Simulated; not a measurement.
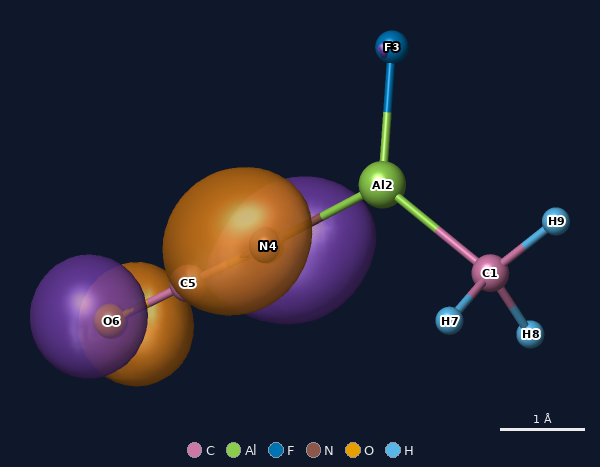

C$_{2}$H$_{3}$AlFNO. The HOMO−1 at ±0.15 Å⁻³ᐟ² (orange and purple are the two phases), seen at a tilt.

Geometry: PBE0-D4/def2-TZVP.

Computed with RKS PBE0-D4/def2-TZVPP.

```
atom    x (Å)    y (Å)    z (Å)
   C  -0.2709  -1.4608   0.8483
  Al   0.7194  -0.1883  -0.2041
   F   2.2615  -0.4829  -0.6965
   N   0.0363   1.3591  -0.6999
   C  -0.3904   2.4170  -1.0569
   O  -0.8135   3.4466  -1.4010
   H  -0.5707  -1.0209   1.8039
   H  -1.1912  -1.7536   0.3347
   H   0.3079  -2.3627   1.0543
```

> Where does this orbital lie, and at what energy?

By Hirshfeld shares it lies mainly on N4 (about 45 %), O6 (about 35 %) and C5 (about 10 %); largely a combination of lone pairs on N4 and O6. Its energy is −8.93 eV.

Cost: the PBE0-D4/def2-TZVPP single point behind this (9 atoms in its input) took 1.5 s of wall time on 4 threads of Intel Xeon Platinum 8581C. The host was shared, and the program was a development build.
